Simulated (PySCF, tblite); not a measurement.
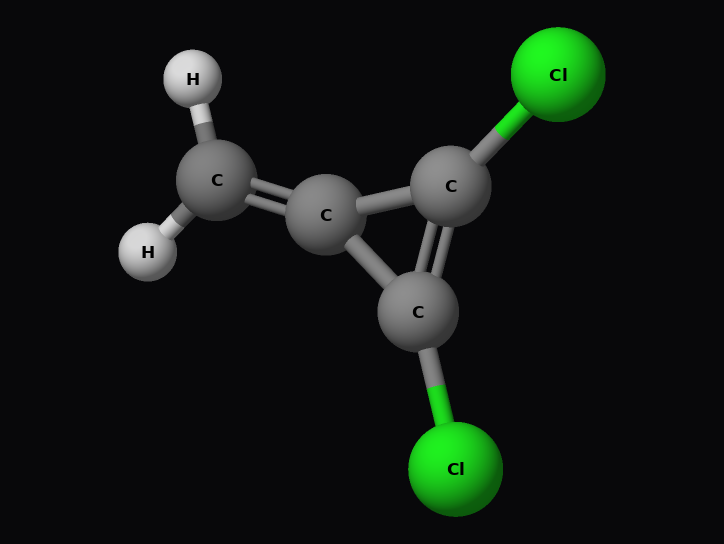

Rendered structure (ball-and-stick style).

Computed geometry: GFN2-xTB optimisation. A GFN2-xTB frequency run at this geometry shows a minimum.

> Give the formula.

C4H2Cl2, 8 atoms: 4 carbon, 2 hydrogen and 2 chlorine.

> How many bonds of each kind are drawn?

4 C–C, 2 C–Cl, 2 C–H.

> Write the SMILES.

C=C1C(Cl)=C1Cl

> How many atoms are distinct by symmetry?

5: 1 C, 1 C, 2 C, 2 Cl, 2 H.

> Describe its rings.

Independent rings (smallest set): 1 of 3 members.

The parts below concern this one geometry. Atoms keep their numbers from picture to picture.

### Shape

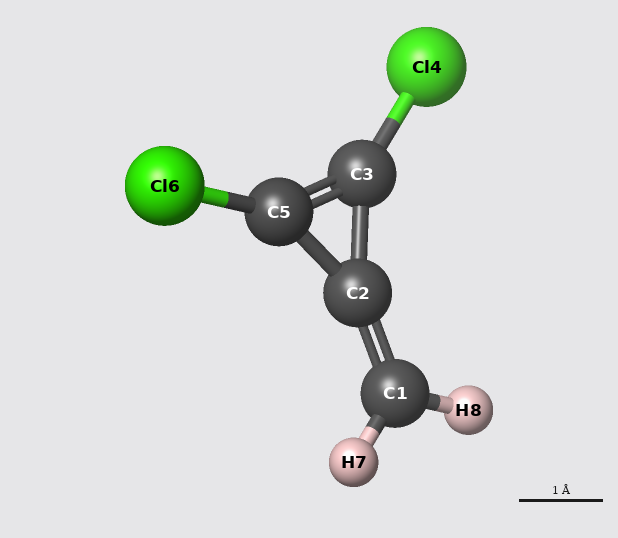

Atoms carry their numbers in the input. A GFN2-xTB frequency run at this geometry shows a minimum.

Give the bond lengths.

| bond | length (Å) | order |
| --- | --- | --- |
| C1–C2 | 1.309 | double |
| C1–H7 | 1.075 | single |
| C1–H8 | 1.075 | single |
| C2–C3 | 1.461 | single |
| C2–C5 | 1.461 | single |
| C3–Cl4 | 1.673 | single |
| C3–C5 | 1.330 | double |
| C5–Cl6 | 1.673 | single |

### Electronic properties

A GFN2-xTB frequency run at this geometry shows a minimum. Properties computed with PBE0/pcSseg-1, gas phase (PySCF 2.14.0).

Predict the main results.

- dipole moment: 0.62 D
- HOMO energy (Kohn–Sham orbital): −6.43 eV
- LUMO energy (Kohn–Sham orbital): −0.82 eV
- HOMO–LUMO gap: 5.61 eV

### NMR shielding

The questions are on isotropic NMR shieldings of the C atoms. A GFN2-xTB frequency run at this geometry shows a minimum. Method: GIAO PBE0/pcSseg-1 NMR shielding, non-relativistic, gas phase (PySCF 2.14.0).

List the isotropic NMR shieldings of the C atoms.

```
atom  σ (ppm)
  C1    124.2
  C2     55.7
  C3     47.3
  C5     47.3
```

### Ring current

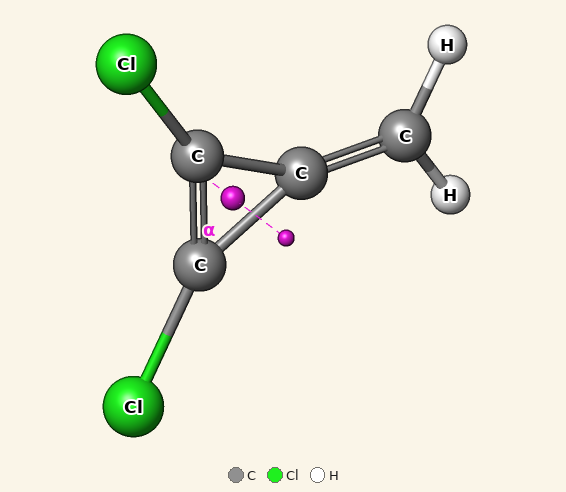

The small points mark where nucleus-independent chemical shifts (NICS) were computed: at the centre of each lettered ring and 1 Å above and below it. A GFN2-xTB frequency run at this geometry shows a minimum. Properties computed with GIAO PBE0/pcSseg-1 NMR shielding, non-relativistic, gas phase (PySCF 2.14.0).

Give NICS(0), NICS(1) and the out-of-plane component NICS(1)zz for each ring (means of the two sides).

```json
{"ring": "α", "members": "C3", "NICS(0)": "−24.6", "NICS(1)": "−6.5", "NICS(1)zz": "−7.3"}
```

Values in ppm.

Timing: one of the runs behind this, the PBE0/pcSseg-1 NMR shielding run (8 atoms in its input), needed 9.9 s (wall time) on one thread (processor not recorded).
